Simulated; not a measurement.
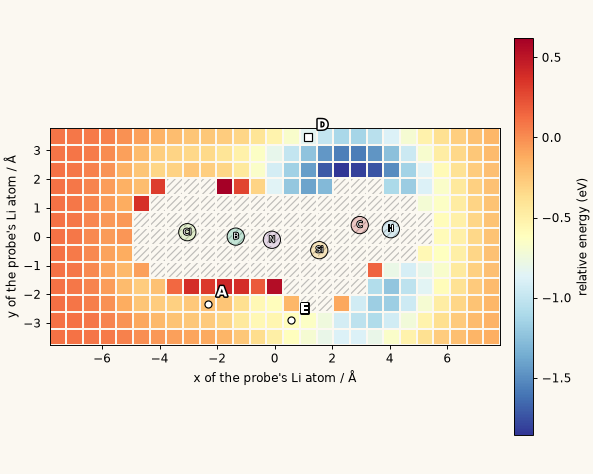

CHBClNSi (SMILES C#[Si]N=BCl) with the probe Li+. 
- The probe is moved over the molecule's main plane.
- Coordinates scanned: (1) x of the probe's Li atom; (2) y of the probe's Li atom.
- Nothing is relaxed (molecule and probe rigid).
- Grid: 27 × 13 points. At 95 points there is no value (left out of the scan, as a rule where atoms come close).
- Energies are in eV, from molecule and probe far apart, each relaxed in its own basis (no counterpoise correction).
- Energies and slopes of some neighbouring points disagree (a jump in structure or state, or too coarse a mesh).
- Method: RKS B3LYP-D4/def2-SVP.

In the figure: one coloured cell a grid point, labelled circles for the molecule's atoms, projected on the plane, hatched blanks where no value was computed, lettered points.

Q: Rank the lettered points by energy, lowest first.

A: D (−0.84 eV), E (−0.61 eV), A (−0.22 eV).

Cost: the run behind this (7 atoms in its input) needed 18 min of wall time on one thread of Arm Neoverse V2. Command: `dft run input.yaml --threads 1 --pin off --max-ram 2560MiB --backend cpu --events-out ev --progress --plain --runs-dir out`. The host was shared with other jobs. The program was a development build.
